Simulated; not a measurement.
## Single-point calculation, with input and output: PbTe

System: PbTe (Pm-3m, 2 atoms in the cell).
Method: DFT, PBE, plane waves, norm-conserving potentials, no spin polarisation.

The structure was built on a prototype by a generator. The geometry comes from this level: r2SCAN. It belongs to a series of runs on one base structure; here: hamiltonian.pseudopotentials = nc.

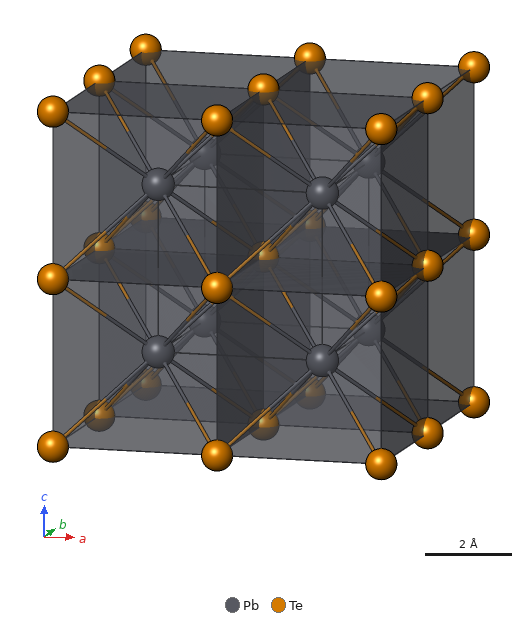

Fig. 1: The structure as given in the input (polyhedral view of the cell of the calculation, seen slightly off an axis; polyhedra are completed across the faces of the cell). An atom can appear more than once, as a periodic image.

The input:
```yaml
crystal:
  lattice:
    - [3.9750063982, 0.0, 0.0]
    - [0.0, 3.9750063982, 0.0]
    - [0.0, 0.0, 3.9750063982]
  atoms:
    - { symbol: Pb, position: [0.0, 0.0, 0.0] }
    - { symbol: Te, position: [0.5, 0.5, 0.5] }
kpoints:
  mp_grid: { grid: [4, 4, 4] }
hamiltonian:
  xc: pbe
  pseudopotentials: { kind: nc }
scf:
  occupations: { method: fermi_dirac, width: 0.02 }
  n_extra_bands: 4
output:
  forces: true
  stress: true
  eigenvalues: true
```

Run on 4 threads of Arm Neoverse V1, 112 GiB of memory available, shared host.

Launch command:
```bash
dft run input.yaml --threads 4 --pin off --max-ram 3686MiB --backend cpu --events-out ev --progress --plain --runs-dir out
```

What the program printed:
```
scf.n_extra_bands = 4 over 15 filled bands (N_el = 30.0): the run solves 19 bands
Engine: dft, aarch64-unknown-linux-gnu
Pseudopotentials: kind: nc
Pseudopotential: Pb, nc, valence charge 14, recommended cutoff 850 eV (normal), Pb.nc.paw
Pseudopotential: Te, nc, valence charge 16, recommended cutoff 1120 eV (normal), Te.nc.paw
Functional definition: PBE
  parameter kappa = 0.804
  parameter beta = 0.06672455060314922
  exchange = pbe_x(kappa = kappa, mu = beta*pi^2/3)
  correlation = pbe_c(beta = beta)
Crystal: 2 atoms, lattice volume = 62.808 Å³
Basis set: ecut = 1120 eV, 5377 PW (Γ), exchange–correlation on 90×90×90 points (8 copies of the dense FFT grid, shifted against one another)
Bands: 19, of which v1, the nominal top of the filled ones, is band 15 counted from 1 (14 counted from 0)
Symmetry: 48 space group operations
Space group: Pm-3m (ITA 221), of the structure as read, at distance tolerance 4.0e-5 Å
k-points: 10 of 64
Non-local potential: Pb, projectors of the file, l = 0: 3, l = 1: 3, l = 2: 2, l = 3: 1
Non-local potential: Te, projectors of the file, l = 0: 3, l = 1: 3, l = 2: 2, l = 3: 2
Initial density: superposition of atomic densities (chi_scale 0.1, normalization cell, long waves kept (reshape's long-wave potential 0.00 eV rms))
Initial wavefunctions: pseudopotential atomic-orbital guess
Functional: x = pbe(κ = 0.804, μ = 0.2195149727645171), c = pbe(β = 0.06672455060314922)
SCF iter   1: F=—  HF=-5219.037025 eV  |F-HF|=—  |Δ(HF+E_count)|=         —  Δρ=3.03e-2  dr2=1.84e0  ethr=3.10e-3  ⟨swp⟩=17.1  Hψ=1980  notcnv=0
preconditioner: auto → Resta (q_TF=auto, 2.412 Å⁻¹)  ε∞=3.2  [insulator: Δε(μ)=0.169 eV  Ē_g=14.250 eV  σ=0.020 eV  W_gap=0.96  n_scr=18 (ndim 8)  ℏωp=21.0 eV  f_vac=0.000  D(μ)=0.26/eV (n_scr^D=0)  ε∞_Penn≈3.2]
SCF iter   2: F=—  HF=-5218.480784 eV  |F-HF|=—  |Δ(HF+E_count)|=   5.56e-1  Δρ=1.15e-2  dr2=2.60e-1  ethr=3.10e-3  ⟨swp⟩=6.0  Hψ=506  notcnv=0
SCF iter   3: F=—  HF=-5218.423831 eV  |F-HF|=—  |Δ(HF+E_count)|=   5.70e-2  Δρ=9.42e-3  dr2=1.24e-1  ethr=8.67e-4  ⟨swp⟩=6.7  Hψ=540  notcnv=0
SCF iter   4: F=—  HF=-5218.433387 eV  |F-HF|=—  |Δ(HF+E_count)|=   9.56e-3  Δρ=7.06e-3  dr2=8.49e-2  ethr=4.12e-4  ⟨swp⟩=5.6  Hψ=423  notcnv=0
SCF iter   5: F=—  HF=-5218.433233 eV  |F-HF|=—  |Δ(HF+E_count)|=   1.54e-4  Δρ=6.75e-3  dr2=8.29e-2  ethr=2.83e-4  ⟨swp⟩=1.9  Hψ=256  notcnv=0
SCF iter   6: F=—  HF=-5218.419593 eV  |F-HF|=—  |Δ(HF+E_count)|=   1.36e-2  Δρ=4.47e-3  dr2=3.66e-2  ethr=2.76e-4  ⟨swp⟩=3.6  Hψ=284  notcnv=0
SCF iter   7: F=—  HF=-5218.412747 eV  |F-HF|=—  |Δ(HF+E_count)|=   6.85e-3  Δρ=1.31e-4  dr2=9.20e-6  ethr=1.22e-4  ⟨swp⟩=5.5  Hψ=381  notcnv=0
SCF iter   8: F=—  HF=-5218.412793 eV  |F-HF|=—  |Δ(HF+E_count)|=   4.58e-5  Δρ=1.19e-4  dr2=9.81e-6  ethr=3.07e-8  ⟨swp⟩=5.5  Hψ=565  notcnv=0
SCF iter   9: F=—  HF=-5218.412807 eV  |F-HF|=—  |Δ(HF+E_count)|=   1.39e-5  Δρ=2.30e-4  dr2=9.50e-5  ethr=3.07e-8  ⟨swp⟩=3.0  Hψ=375  notcnv=0  recentre
SCF iter  10: F=—  HF=-5218.412793 eV  |F-HF|=—  |Δ(HF+E_count)|=   1.42e-5  Δρ=3.31e-5  dr2=1.90e-6  ethr=3.07e-8  ⟨swp⟩=3.4  Hψ=391  notcnv=0
SCF iter  11: F=—  HF=-5218.412793 eV  |F-HF|=—  |Δ(HF+E_count)|=   1.79e-7  Δρ=1.84e-5  dr2=5.50e-7  ethr=6.34e-9  ⟨swp⟩=3.1  Hψ=336  notcnv=0
SCF iter  12: F=—  HF=-5218.412793 eV  |F-HF|=—  |Δ(HF+E_count)|=   4.06e-8  Δρ=7.91e-6  dr2=1.10e-7  ethr=1.83e-9  ⟨swp⟩=2.1  Hψ=243  notcnv=0
SCF iter  13: F=-5218.412793 eV  HF=-5218.412793 eV  |F-HF|=1.43e-8  |Δ(HF+E_count)|=   9.16e-9  Δρ=2.99e-6  dr2=1.68e-8  ethr=3.33e-10  ⟨swp⟩=11.8  Hψ=1254  notcnv=0
SCF 1 converged in 13 iterations: F = -5218.412793 eV  dr2 = 1.68e-8
```

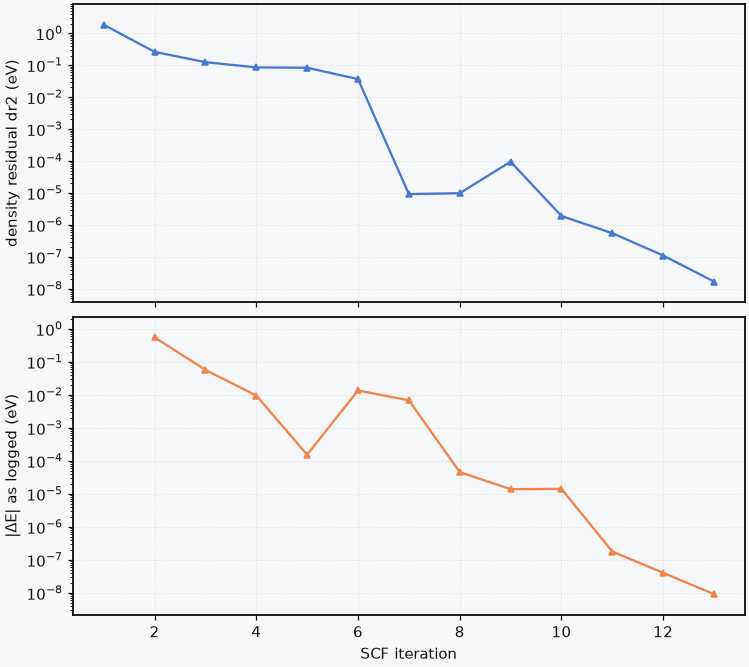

Fig. 2: Convergence of the self-consistent field: density residual dr2 and size of the energy change against the SCF iteration. The residual comes down, with one marked jump up, by a factor of about 10, at step 9.

```
SCF converged after 13 iterations
Free energy (F): -5218.412793 eV
Harris-Foulkes:  -5218.412793 eV  (|F-HF|=1.43e-8)
Internal energy: -5218.405380 eV  (E = F + TS)
E sigma→0 (E₀):  -5218.409087 eV
Entropy (-TS):   -0.007412 eV (-3.706 meV/atom)
Fermi energy:    10.287359 eV
--- Per-component energies (eV) ---
  E_band       = -278.124541
  E_kinetic    = 2722.669981
  E_local      = -3148.497423  (includes V_loc(G=0)·N_el)
  E_nonlocal   = -1257.990207
  E_hartree    = 1077.844632
  E_xc         = -1638.818390
  E_vxc        = -749.994504  (∫ρ·V_xc dr)
  E_ewald      = -2973.613973
  E_smearing   = -0.007412  (= −TS)
  E_closure    = -0.000000  (closes the sum)
  Σ components = -5218.412793   (vs F -5218.412793, Δ=0.00e0)
--- Forces (eV/Å), atoms counted from 1 ---
  atom   1  Pb     0.00000000     0.00000000     0.00000000
  atom   2  Te     0.00000000    -0.00000000    -0.00000000
  max |Σ_I F_I| component: 3.37e-28 eV/Å
--- Stress (GPa, compression-positive) ---
        1.506702       0.000000       0.000000
        0.000000       1.506702       0.000000
        0.000000       0.000000       1.506702
  P = ⅓ Tr σ = 1.5067 GPa (15.067 kbar)
--- Band table (eV; the first three rows and the last of 10) ---
  k-point 0: bands = ["-26.0431", "-26.0431", "-26.0399", "-26.0399", "-26.0399", "-7.0328", "-7.0328", "-6.9418", "-6.9418", "-6.9418", "-2.0857", "3.4646", "8.5973", "8.5973", "8.5973", "14.1855", "14.1855", "15.5595", "15.5595"]
  k-point 1: bands = ["-26.0430", "-26.0409", "-26.0404", "-26.0404", "-26.0399", "-7.0310", "-6.9959", "-6.9556", "-6.9556", "-6.9409", "-1.5836", "2.4512", "8.5096", "9.1506", "9.1506", "12.8390", "14.1382", "14.1382", "14.6342"]
  k-point 2: bands = ["-26.0430", "-26.0409", "-26.0409", "-26.0398", "-26.0388", "-7.0291", "-6.9693", "-6.9693", "-6.9592", "-6.9400", "-0.6643", "1.0241", "9.4754", "10.0761", "10.0761", "10.3965", "12.5095", "12.5095", "15.5322"]
  k-point 9: bands = ["-26.0419", "-26.0419", "-26.0419", "-26.0365", "-26.0365", "-6.9997", "-6.9997", "-6.9997", "-6.9124", "-6.9124", "0.5088", "2.9982", "7.6836", "7.6836", "7.6836", "9.0698", "9.0698", "9.0698", "23.9726"]
```

Key numbers:

| quantity | value |
| --- | --- |
| outcome | converged |
| space group (tolerance 0.01 Å) | Pm-3m (221) |
| electrons treated | 30 |
| free energy | −5218.4128 eV |
| Fermi energy | 10.287 eV |
| band gap | none (metallic) |
| pressure | 1.51 GPa |
| largest force (length of the vector) | under 0.001 eV/Å |
| wall time | 1.9 s (CPU time 6.9 s) |
| peak memory | 0.44 GiB |

Notes:

Settings chosen away from the usual ones: hamiltonian.pseudopotentials = nc. Spin–orbit coupling is left out, which matters for Pb.
